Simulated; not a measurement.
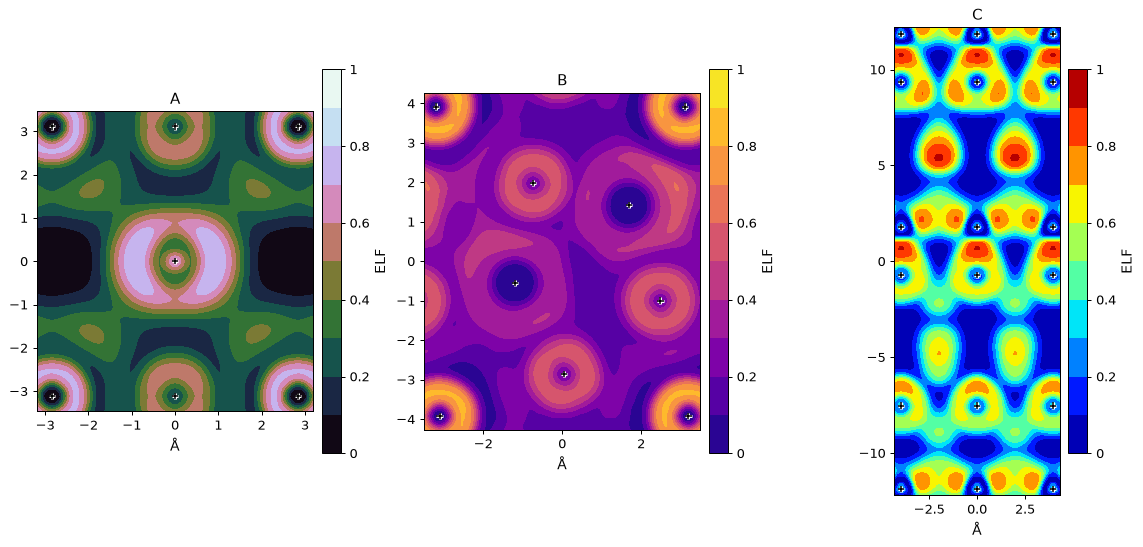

The ELF of 3 systems, each on a plane through atoms (crosses mark nuclei in the plane).

The calculation used DFT PBE, scalar-relativistic, plane waves, PAW.

System 1: ZrGe₂Pd₃, the (010) plane of the conventional cell. Space group P2₁/m; a cell that goes back to a database of computed crystals (as listed there, or changed since), not necessarily the ambient phase; a generated structure, not necessarily the stable one; changed on purpose from its base cell (the structure that the rattled cell fell into).

```yaml
crystal:
  lattice:
    - [6.30470, 0.00000, -0.00172]
    - [0.00000, 3.98726, 0.00000]
    - [-0.09187, 0.00000, 7.84335]
  atoms:
    - { symbol: Zr, position: [0.96169, 0.25000, 0.18563] }
    - { symbol: Zr, position: [0.03831, 0.75000, 0.81437] }
    - { symbol: Ge, position: [0.26646, 0.75000, 0.13335] }
    - { symbol: Ge, position: [0.27013, 0.25000, 0.61638] }
    - { symbol: Ge, position: [0.73354, 0.25000, 0.86665] }
    - { symbol: Ge, position: [0.72987, 0.75000, 0.38362] }
    - { symbol: Pd, position: [0.65258, 0.75000, 0.06240] }
    - { symbol: Pd, position: [0.85461, 0.25000, 0.55869] }
    - { symbol: Pd, position: [0.34742, 0.25000, 0.93760] }
    - { symbol: Pd, position: [0.14539, 0.75000, 0.44131] }
    - { symbol: Pd, position: [0.46465, 0.25000, 0.32140] }
    - { symbol: Pd, position: [0.53535, 0.75000, 0.67860] }
```

System 2: Al₂As₅, the (010) plane of the conventional cell. Space group P3m1; a generated structure, not necessarily the stable one.

```yaml
crystal:
  lattice:
    - [3.96459, 0.00000, 0.00000]
    - [-1.98230, 3.43344, 0.00000]
    - [0.00000, 0.00000, 23.71606]
  atoms:
    - { symbol: Al, position: [0.00000, 0.00000, 0.42447] }
    - { symbol: Al, position: [0.66667, 0.33333, 0.28332] }
    - { symbol: Al, position: [0.33333, 0.66667, 0.14203] }
    - { symbol: Al, position: [0.00000, 0.00000, 0.00074] }
    - { symbol: As, position: [0.33333, 0.66667, 0.46315] }
    - { symbol: As, position: [0.00000, 0.00000, 0.31877] }
    - { symbol: As, position: [0.66667, 0.33333, 0.17753] }
    - { symbol: As, position: [0.33333, 0.66667, 0.03614] }
    - { symbol: As, position: [0.00000, 0.00000, 0.89412] }
    - { symbol: As, position: [0.33333, 0.66667, 0.84317] }
    - { symbol: As, position: [0.33333, 0.66667, 0.69340] }
    - { symbol: As, position: [0.66667, 0.33333, 0.74674] }
    - { symbol: As, position: [0.66667, 0.33333, 0.55445] }
    - { symbol: As, position: [0.00000, 0.00000, 0.60747] }
```

System 3: Si₅PdW, the (110) plane of the conventional cell. Space group P4/mmm; a generated structure, not necessarily the stable one.

Q: Match each panel to its system.

A: Panel A is system 3, Si₅PdW: the plane holds Si, Pd and W. Pd–W (2.84 Å): the ELF is about 0.25 at the midpoint; no shared electron pair shows on this line. Panel B is system 1, ZrGe₂Pd₃: the plane holds Zr, Ge and Pd. Ge–Pd (2.50 Å): the ELF is about 0.35 at the midpoint: no shared electron pair shows on this line. Panel C is system 2, Al₂As₅: the plane holds Al and As. Al–As (2.51 Å): the ELF peaks at about 0.90 between the atoms.

Wall time of the runs: PBE cell relaxation (2 runs, 7 to 12 atoms), 1.8 to 10 min each; PBE single point (14 atoms), 9.3 min. They ran on one thread of Intel Xeon at 2.7 GHz. Launch command: `dft run input.yaml --threads 1 --pin off --max-ram 2560MiB --backend cpu --events-out ev --progress --plain --runs-dir out`. Each time covers all that its run computed. The hosts were shared, and the program was a development build.
